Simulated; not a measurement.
**Two runs on Al$_{2}$SbP**

System: Al$_{2}$SbP (I-42d, 8 atoms in the cell).
Method of run A: DFT, PBE, plane waves, PAW, no spin polarisation.

The structure was built on a prototype by a generator; it need not be a known phase. The geometry comes from this level: r2SCAN (a point of a series of volumes). Text and figures count atoms from 1; the logs count them from 0 in places.

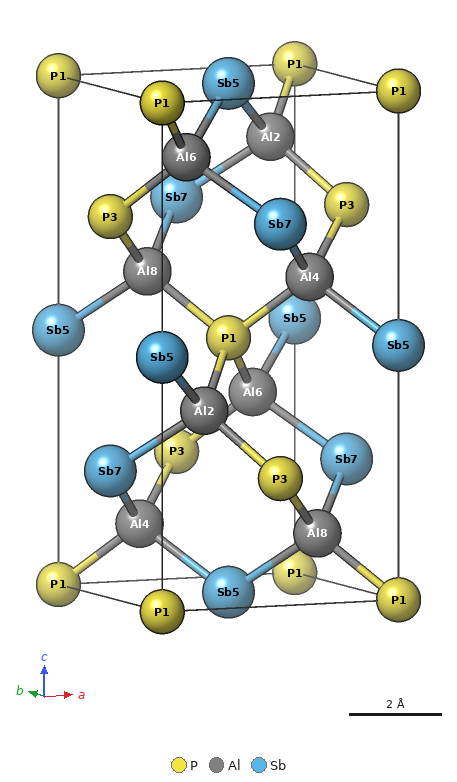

**Figure 1.** The structure as given in the input (ball-and-stick view of the cell 2 times as large as that of the calculation, set on its symmetry axes, seen slightly off an axis; atoms are numbered from 1 in the order of the input). An atom can appear more than once, as a periodic image.

### The input, run A
```yaml
crystal:
  lattice:
    - [-2.8343950855, 2.8343950855, 5.6253066724]
    - [2.8343950855, -2.8343950855, 5.6253066724]
    - [2.8343950855, 2.8343950855, -5.6253066724]
  atoms:
    - { symbol: P, position: [0.0, 0.0, 0.0] }
    - { symbol: Al, position: [0.625, 0.6627828945, 0.5377828945] }
    - { symbol: P, position: [0.25, 0.75, 0.5] }
    - { symbol: Al, position: [0.9127828945, 0.375, 0.0377828945] }
    - { symbol: Sb, position: [0.5, 0.5, 0.0] }
    - { symbol: Al, position: [0.125, 0.0872171055, 0.4622171055] }
    - { symbol: Sb, position: [0.75, 0.25, 0.5] }
    - { symbol: Al, position: [0.3372171055, 0.875, -0.0377828945] }
kpoints:
  mp_grid: { grid: [2, 2, 2] }
hamiltonian:
  xc: pbe
scf:
  occupations: { method: fermi_dirac, width: 0.02 }
  n_extra_bands: 6
output:
  forces: true
  stress: true
  eigenvalues: true
basis:
  ecutwfc: 260
```

Command:
```bash
dft run input.yaml --threads 2 --pin off --max-ram 3686MiB --backend cpu --events-out ev --progress --plain --runs-dir out
```

Hardware: 2 threads of Arm Neoverse V1, 24 GiB of memory available, shared host.

### Output, shortened to warnings, some set-up lines, iterations and results (run A)
```
Warning: basis.ecutwfc = 260 eV is below the records' recommended 420 eV, and the density's cutoff is lower with it unless basis.ecutrho_ratio is high enough to keep the records' density cutoff: compare with a run at a higher cutoff
Basis set: ecut = 260 eV, 1703 PW (Γ), exchange–correlation on 80×80×80 points (8 copies of the dense FFT grid, shifted against one another)
Symmetry: 8 space group operations
k-points: 4 of 8
Initial density: superposition of atomic densities (neutral atoms: chi_scale 0, normalization atom), corrected by the library's trained network
[...]
SCF iter   1: F=—  HF=-16630.418041 eV  |F-HF|=—  |Δ(HF+E_count)|=         —  Δρ=6.68e-3  dr2=2.97e-2  ethr=1.77e-3  ⟨swp⟩=9.0  Hψ=683  notcnv=0
SCF iter   2: F=—  HF=-16630.405372 eV  |F-HF|=—  |Δ(HF+E_count)|=   1.27e-2  Δρ=2.66e-3  dr2=3.87e-3  ethr=5.71e-5  ⟨swp⟩=2.5  Hψ=283  notcnv=0  defer=7
SCF iter   3: F=—  HF=-16630.406927 eV  |F-HF|=—  |Δ(HF+E_count)|=   1.55e-3  Δρ=6.07e-4  dr2=2.78e-4  ethr=7.44e-6  ⟨swp⟩=2.0  Hψ=240  notcnv=0  defer=7
SCF iter   4: F=—  HF=-16630.407258 eV  |F-HF|=—  |Δ(HF+E_count)|=   3.31e-4  Δρ=7.91e-5  dr2=1.59e-5  ethr=5.34e-7  ⟨swp⟩=2.0  Hψ=180  notcnv=0  defer=7
SCF iter   5: F=—  HF=-16630.407327 eV  |F-HF|=—  |Δ(HF+E_count)|=   6.81e-5  Δρ=2.26e-5  dr2=1.66e-6  ethr=3.05e-8  ⟨swp⟩=2.0  Hψ=164  notcnv=0  defer=7
SCF iter   6: F=—  HF=-16630.407327 eV  |F-HF|=—  |Δ(HF+E_count)|=   9.87e-7  Δρ=6.43e-6  dr2=1.13e-7  ethr=3.18e-9  ⟨swp⟩=2.0  Hψ=183  notcnv=0  defer=7
SCF iter   7: F=-16630.407328 eV  HF=-16630.407328 eV  |F-HF|=7.02e-9  |Δ(HF+E_count)|=   1.29e-7  Δρ=1.77e-6  dr2=1.10e-8  ethr=1.92e-10  ⟨swp⟩=9.0  Hψ=518  notcnv=0
SCF 1 converged in 7 iterations: F = -16630.407328 eV  dr2 = 1.10e-8
SCF converged after 7 iterations
Free energy (F): -16630.407328 eV
Harris-Foulkes:  -16630.407328 eV  (|F-HF|=7.02e-9)
Internal energy: -16630.407328 eV  (E = F + TS)
E sigma→0 (E₀):  -16630.407328 eV
Fermi energy:    7.271427 eV
--- Per-component energies (eV) ---
  E_band       = -360.456965
  E_kinetic    = 665.413420
  E_local      = -4152.270123  (includes V_loc(G=0)·N_el)
  E_nonlocal   = 832.747248
  E_hartree    = 1878.410994
  E_xc         = -563.275266
  E_vxc        = -435.740865  (∫ρ·V_xc dr)
  E_paw        = -12162.782355  (= ΣΔE_a)
  E_vpaw       = -1027.428130  (= ΣTr[D̂ρ^β])
  E_aug_tail   = -0.000047  (compensation charges beyond the density's cutoff)
  E_ewald      = -3128.651198
  E_smearing   = -0.000000  (= −TS)
  E_closure    = -0.000000  (closes the sum)
  Σ components = -16630.407328   (vs F -16630.407328, Δ=0.00e0)
--- Forces (eV/Å), atoms counted from 1 ---
  atom   1  P      0.00000000     0.00000000    -0.00000000
  atom   2  Al     0.07900974    -0.00000000     0.00000000
  atom   3  P      0.00000000     0.00000000     0.00000000
  atom   4  Al    -0.00000000     0.07900974    -0.00000000
  atom   5  Sb     0.00000000     0.00000000    -0.00000000
  atom   6  Al    -0.07900974     0.00000000     0.00000000
  atom   7  Sb    -0.00000000     0.00000000    -0.00000000
  atom   8  Al    -0.00000000    -0.07900974    -0.00000000
  max |Σ_I F_I| component: 3.34e-17 eV/Å
--- Stress (GPa, compression-positive) ---
        8.585332      -0.000000       0.000000
        0.000000       8.585332       0.000000
        0.000000       0.000000       7.853872
  P = ⅓ Tr σ = 8.3415 GPa (83.415 kbar)
```

The input of run B differs as follows (lines with − go, lines with + come):
```diff
-    - [-2.8343950855, 2.8343950855, 5.6253066724]
-    - [2.8343950855, -2.8343950855, 5.6253066724]
-    - [2.8343950855, 2.8343950855, -5.6253066724]
+    - [-2.9900080829, 2.9900080829, 5.934145351]
+    - [2.9900080829, -2.9900080829, 5.934145351]
+    - [2.9900080829, 2.9900080829, -5.934145351]
```

Predict how the results change.

With the same functional and potentials, run B lies 42.0 meV per atom lower. The gap on the mesh goes from 1.08 to 1.33 eV. The pressure goes from 8.34 to −3.16 GPa. The largest force goes from 0.079 to 0.002 eV/Å. The volume per atom goes from 22.60 to 26.53 Å³. The number of SCF iterations is the same. The plane waves at Γ go from 1703 to 2039.

### Output, shortened to warnings, some set-up lines, iterations and results (run B)
```
Warning: basis.ecutwfc = 260 eV is below the records' recommended 420 eV, and the density's cutoff is lower with it unless basis.ecutrho_ratio is high enough to keep the records' density cutoff: compare with a run at a higher cutoff
Basis set: ecut = 260 eV, 2039 PW (Γ), exchange–correlation on 80×80×80 points (8 copies of the dense FFT grid, shifted against one another)
Symmetry: 8 space group operations
k-points: 4 of 8
Initial density: superposition of atomic densities (neutral atoms: chi_scale 0, normalization atom), corrected by the library's trained network
[...]
SCF iter   1: F=—  HF=-16630.754632 eV  |F-HF|=—  |Δ(HF+E_count)|=         —  Δρ=6.29e-3  dr2=3.54e-2  ethr=1.77e-3  ⟨swp⟩=9.2  Hψ=690  notcnv=0
SCF iter   2: F=—  HF=-16630.741140 eV  |F-HF|=—  |Δ(HF+E_count)|=   1.35e-2  Δρ=2.46e-3  dr2=4.71e-3  ethr=6.81e-5  ⟨swp⟩=2.5  Hψ=283  notcnv=0  defer=7
SCF iter   3: F=—  HF=-16630.742843 eV  |F-HF|=—  |Δ(HF+E_count)|=   1.70e-3  Δρ=5.80e-4  dr2=4.42e-4  ethr=9.06e-6  ⟨swp⟩=2.0  Hψ=240  notcnv=0  defer=7
SCF iter   4: F=—  HF=-16630.743206 eV  |F-HF|=—  |Δ(HF+E_count)|=   3.63e-4  Δρ=9.82e-5  dr2=4.37e-5  ethr=8.49e-7  ⟨swp⟩=2.0  Hψ=179  notcnv=0  defer=7
SCF iter   5: F=—  HF=-16630.743250 eV  |F-HF|=—  |Δ(HF+E_count)|=   4.41e-5  Δρ=3.48e-5  dr2=5.10e-6  ethr=8.40e-8  ⟨swp⟩=2.0  Hψ=167  notcnv=0  defer=7
SCF iter   6: F=—  HF=-16630.743254 eV  |F-HF|=—  |Δ(HF+E_count)|=   3.96e-6  Δρ=1.03e-5  dr2=3.08e-7  ethr=9.81e-9  ⟨swp⟩=2.0  Hψ=185  notcnv=0  defer=7
SCF iter   7: F=-16630.743255 eV  HF=-16630.743255 eV  |F-HF|=2.41e-8  |Δ(HF+E_count)|=   6.11e-7  Δρ=1.89e-6  dr2=1.29e-8  ethr=1.92e-10  ⟨swp⟩=10.5  Hψ=578  notcnv=0
SCF 1 converged in 7 iterations: F = -16630.743255 eV  dr2 = 1.29e-8
SCF converged after 7 iterations
Free energy (F): -16630.743255 eV
Harris-Foulkes:  -16630.743255 eV  (|F-HF|=2.41e-8)
Internal energy: -16630.743255 eV  (E = F + TS)
E sigma→0 (E₀):  -16630.743255 eV
Fermi energy:    5.758417 eV
--- Per-component energies (eV) ---
  E_band       = -433.429898
  E_kinetic    = 646.253592
  E_local      = -4389.396682  (includes V_loc(G=0)·N_el)
  E_nonlocal   = 827.695616
  E_hartree    = 1965.796876
  E_xc         = -555.019111
  E_vxc        = -424.880506  (∫ρ·V_xc dr)
  E_paw        = -12160.250884  (= ΣΔE_a)
  E_vpaw       = -1024.697696  (= ΣTr[D̂ρ^β])
  E_aug_tail   = -0.000050  (compensation charges beyond the density's cutoff)
  E_ewald      = -2965.822611
  E_smearing   = -0.000000  (= −TS)
  E_closure    = 0.000000  (closes the sum)
  Σ components = -16630.743255   (vs F -16630.743255, Δ=0.00e0)
--- Forces (eV/Å), atoms counted from 1 ---
  atom   1  P      0.00000000     0.00000000     0.00000000
  atom   2  Al    -0.00168141     0.00000000     0.00000000
  atom   3  P      0.00000000     0.00000000    -0.00000000
  atom   4  Al    -0.00000000    -0.00168141     0.00000000
  atom   5  Sb     0.00000000     0.00000000     0.00000000
  atom   6  Al     0.00168141    -0.00000000     0.00000000
  atom   7  Sb     0.00000000    -0.00000000     0.00000000
  atom   8  Al    -0.00000000     0.00168141     0.00000000
  max |Σ_I F_I| component: 1.56e-17 eV/Å
--- Stress (GPa, compression-positive) ---
       -3.008465       0.000000       0.000000
        0.000000      -3.008465       0.000000
        0.000000      -0.000000      -3.459530
  P = ⅓ Tr σ = -3.1588 GPa (-31.588 kbar)
```

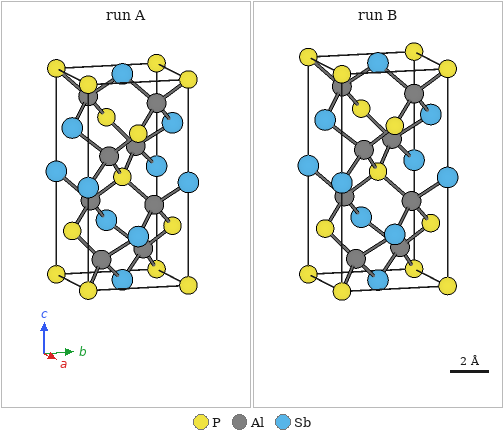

**Figure 2.** The two input geometries at one scale (ball-and-stick view of the cell 2 times as large as that of the calculation, set on its symmetry axes, seen slightly off an axis). No atom moves by more than 0.005 Å relative to the cell. Cell: a = b 5.669 → 5.980 Å (+5.5 %), c 11.251 → 11.868 Å (+5.5 %). Volume +17.4 %. Among the contacts that change: Al–Sb 2.578 → 2.720 Å, Al–P 2.331 → 2.459 Å.

### The two runs side by side

```csv
quantity,run A,run B
outcome,converged,converged
free energy per atom (eV),−2078.8009,−2078.8429
gap on the mesh (eV),1.08,1.33
pressure (GPa),8.34,−3.16
volume per atom (Å³),22.60,26.53
largest force (eV/Å),0.079,0.002
SCF iterations,7,7
irreducible k-points,4,4
plane waves at Γ,1703,2039
wall time (shared host),0.84 s,0.87 s
```

For both runs: Warnings: the cutoff is below the recommended one. So coarse a mesh can miss the band edges, so the true gap of this method can be much smaller, or zero. The k-point mesh is coarse for a cell of this size, so the results may not be converged.
